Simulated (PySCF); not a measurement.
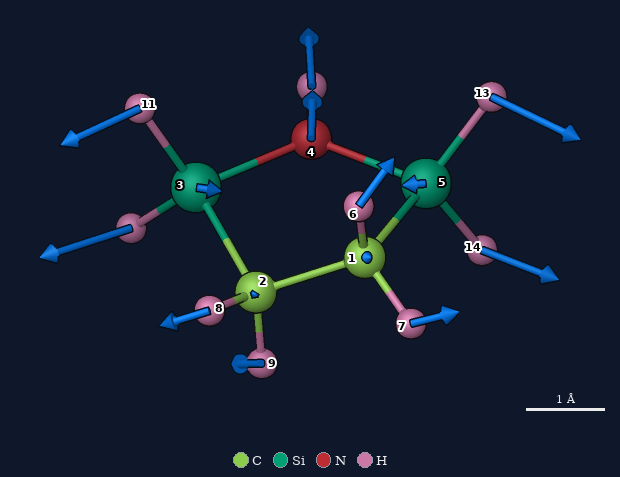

This is a relaxation of C$_{2}$H$_{9}$NSi$_{2}$. The starting structure is drawn; blue arrows show the displacements, 20 times their true length. The two geometries are superimposed by the best rigid fit.

A ball-and-stick model, seen from a free direction.

The start comes from GFN2-xTB.

Computed with PySCF, PBE0-D3(BJ)/def2-SVP geometry optimisation, gas phase. 

Atoms of which element are displaced furthest, and by how much?

Hydrogen: up to 0.071 Å, against 0.048 Å for nitrogen.

What happened in the run?

The largest moves after the best rigid fit, 0.071 Å, are those of H atoms. Largest moves by element: H 0.071 Å, N 0.048 Å, Si 0.018 Å, C 0.007 Å. Some distances before and after: H–Si 1.466 → 1.498 Å, C–H 1.091 → 1.102 Å, N–Si 1.733 → 1.745 Å, C–C 1.533 → 1.542 Å. Among the angles between lasting bonds that change: H–Si–H 110.7° → 106.7°, H–Si–H 110.5° → 106.7°, Si–N–Si 118.2° → 114.8°. After 4 geometry steps the energy has fallen by 2.53 kcal/mol. The largest force component goes from 1 to 0.0067 eV/Å.

Timing: the PBE0-D3(BJ)/def2-SVP geometry optimisation behind this (14 atoms in its input) needed 32 s of wall time on one thread (processor not recorded).
